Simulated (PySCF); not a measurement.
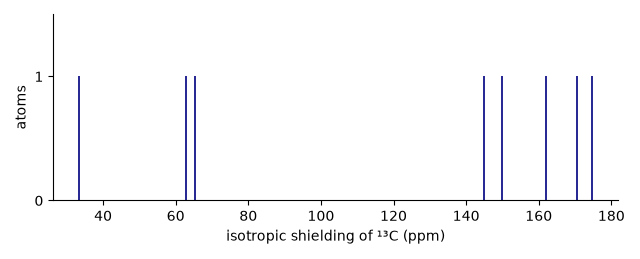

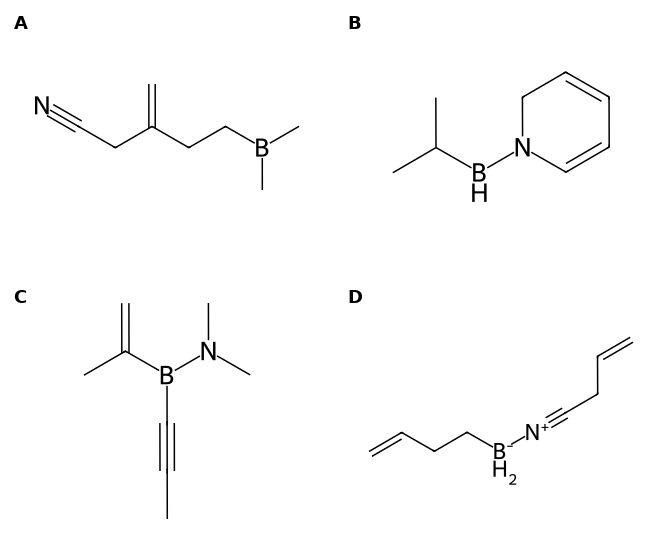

The sticks are computed shieldings of one of the molecules, for one fixed geometry (GFN2-xTB) with near-equal lines merged to their mean. Low shielding means a high chemical shift. Method: GIAO PBE0/pcSseg-1 NMR shielding, non-relativistic, gas phase (PySCF 2.14.0).

Which molecule gives this pattern?

A, `C=C(CC#N)CCB(C)C`. Its 8 C atoms give lines at 33.3, 62.8, 65.3, 145.0, 149.8, 162.1, 170.5, 174.7 ppm.

The geometry is semi-empirical. Around B such bond lengths and angles can be off by a tenth of an ångström or more and by several degrees, and values that hang on the shape move with them.

Time and hardware: 4 timed runs behind this (PBE0/pcSseg-1 NMR shielding; inputs of 24 atoms) took 1.8 to 2.3 min of wall time each, on one thread of Arm Neoverse N1. The hosts were shared with other jobs, which can slow a run.
